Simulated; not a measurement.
# Band structure of WGe₂N₄ monolayer

WGe₂N₄ monolayer, with a = 2.997 Å in the plane. The plot shows bands computed with PBE (a plane-wave cutoff of 420 eV and 18 × 18 × 1 k-points). Zero is the top of the valence band.

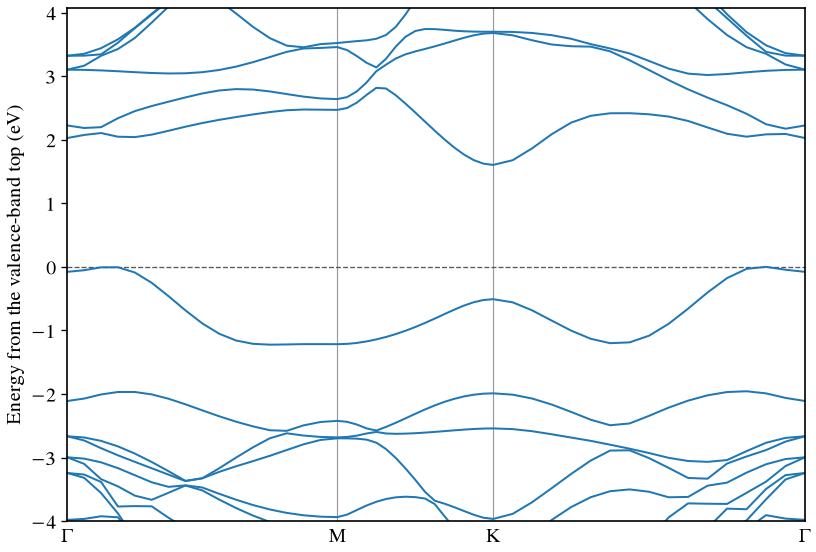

Along this path the valence-band top lies between Γ and K (about 12 % of the way from Γ) and the conduction-band bottom at K. That makes an indirect gap of 1.60 eV. Vertical transitions start at 2.05 eV, between Γ and M (about 19 % of the way from Γ). Another maximum, between Γ and M (about 19 % of the way from Γ), lies only 7 meV lower. The uppermost valence band stands alone and spans 1.2 eV. PBE as a rule gives too small a gap, so the measured one is probably larger. Spin–orbit coupling is left out.

| point | highest filled (eV) | lowest empty (eV) | difference (eV) |
| --- | --- | --- | --- |
| Γ | −0.08 | 2.03 | 2.10 |
| M | −1.22 | 2.47 | 3.68 |
| K | −0.51 | 1.60 | 2.11 |

The run (SCF, bands and DOS, PBE-D3(BJ), Ge2WN4, 7 atoms, k-mesh 18×18×1, cutoff 420 eV) took 24 s on 2 threads of Arm Neoverse V2, shared host.
